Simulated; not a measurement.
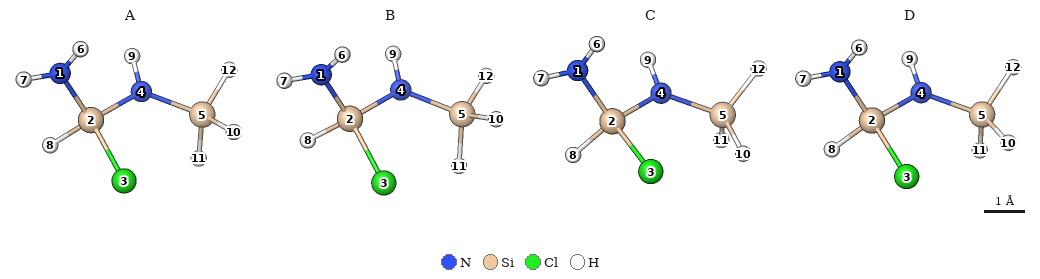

4 geometries from one relaxation of Si2N2H7Cl, in shuffled order. A ball-and-stick model, seen at a tilt.

The start comes from PBE-D4/def2-SVP.

Theory: RKS PBE0-D4/def2-TZVP. (force threshold 0.005 eV/Å; at most 150 steps)

### Order the frames from highest to lowest energy.

C, D, A, B. They are steps 0, 9, 12, 22, at +0.110 eV, +0.033 eV, +0.016 eV relative to the last. Over 21 accepted moves (22 points after the start) the energy falls by 0.110 eV. Largest force component: 0.62 eV/Å at the start, 0.0034 eV/Å at the end. The line search rejected the trial step at point 13 of the run, counted from 0. H11 moves most after the best rigid fit: 1.06 Å. Largest moves by element: H 1.06 Å, Cl 0.69 Å, N 0.20 Å, Si 0.20 Å. Near-neighbour distances that change, for instance: Si2–N4 1.738 → 1.706 Å, N1–Si2 1.728 → 1.698 Å, Si2–Cl3 2.101 → 2.073 Å, Si5–H11 1.509 → 1.484 Å. Among the angles between lasting bonds that change: N4–Si5–H10 108.9° → 112.5°, Si2–N4–H9 111.3° → 114.8°, Si2–N4–Si5 133.2° → 129.9°. Among other motions, groups turn about N4–Si5 by about 45°.

Timing: the PBE0-D4/def2-TZVP relaxation behind this (12 atoms in its input) needed 90 s (wall time) on 4 threads of AMD EPYC 7R43. Launch command: `dft run in.yaml --threads 4 --pin off --events-out ev --progress --plain --max-ram 10444MiB`. The host was shared, and the program was a development build.
